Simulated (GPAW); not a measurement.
# Property calculation of CH3ClFSi

- system: CH3ClFSi, multiplicity 2, SMILES [CH2][SiH](F)Cl
- method: vdW-DF2/dzp, UKS, scalar-relativistic datasets (GPAW 26.7.0)

The geometry comes from this level: GFN2-xTB.

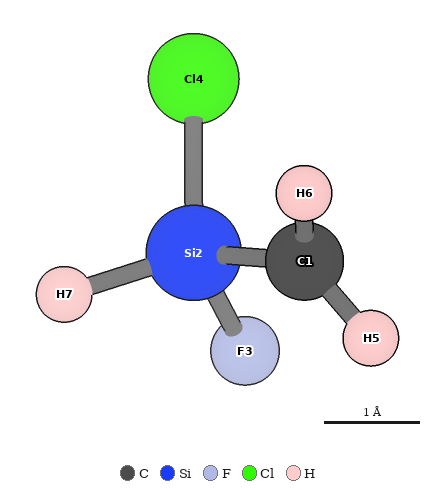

*The structure as given in the input (ball-and-stick view, seen at a tilt; atoms are numbered from 1 in the order of the input).*

Bond lengths as drawn: Cl–Si 2.01 Å, C–H 1.07 to 1.08 Å, C–Si 1.84 Å, F–Si 1.61 Å and H–Si 1.45 Å.

Results in brief

```json
{"quantity": "outcome", "value": "converged"}
{"quantity": "energy relative to the program's reference atoms", "value": "−113.3053 eV"}
{"quantity": "basis functions", "value": "67"}
{"quantity": "largest force", "value": "1.597 eV/Å"}
{"quantity": "dipole moment", "value": "1.86 D"}
{"quantity": "hardware", "value": "1 thread of AMD EPYC 7571, 12 GiB of memory available, shared host"}
{"quantity": "wall time", "value": "2.7 min"}
{"quantity": "peak memory", "value": "2.2 GiB"}
```

The input (run.py)
```python
import numpy as np
from ase import Atoms
from ase.units import Bohr
from gpaw import GPAW

positions_bohr = np.array(
              [[ -1.756311,   1.019885,   0.801886],
               [  1.150692,  -0.521111,  -0.332875],
               [  1.971891,   0.908372,  -2.891130],
               [  0.528197,  -4.164446,  -1.228360],
               [ -2.347456,   2.839502,   0.114895],
               [ -2.918493,   0.232115,   2.267785],
               [  3.371498,  -0.314318,   1.267798]])
molecule = Atoms(['C', 'Si', 'F', 'Cl', 'H', 'H', 'H'], positions=positions_bohr * Bohr)
molecule.center(vacuum=5.0)
molecule.set_initial_magnetic_moments([1.0, 0.0, 0.0, 0.0, 0.0, 0.0, 0.0])

calc = GPAW(mode='lcao',
            basis='dzp',
            h=0.2,
            xc={'name': 'vdW-DF2', 'backend': 'libvdwxc'},
            occupations={'name': 'fermi-dirac', 'width': 0.02, 'fixmagmom': True},
            maxiter=100,
            symmetry='off',
            txt='ch3clfsi.txt')
molecule.calc = calc

energy = molecule.get_potential_energy()
print(f'Energy                  {energy:.5f} eV')
forces = molecule.get_forces()
print('Forces (eV/Ang)')
for symbol, f in zip(molecule.symbols, forces):
    print(f'{symbol:2} {f[0]:9.4f} {f[1]:9.4f} {f[2]:9.4f}')
print('Moments:', molecule.get_magnetic_moments().round(3))
```

Command:
```bash
python3 -u run.py | tee run.out
```

The program's output
```
Energy                  -113.30532 eV
Forces (eV/Ang)
C     1.0009   -0.5670   -0.2310
Si   -0.4049    1.0414    0.5992
F     0.1984    0.7419   -1.0893
Cl   -0.3154   -1.5521   -0.2023
H    -0.2766    0.9637   -0.4314
H    -0.6517   -0.4959    0.8045
H     0.3414   -0.0745    0.5909
Moments: [ 0.307  0.002  0.002  0.011 -0.006 -0.006  0.006]
```
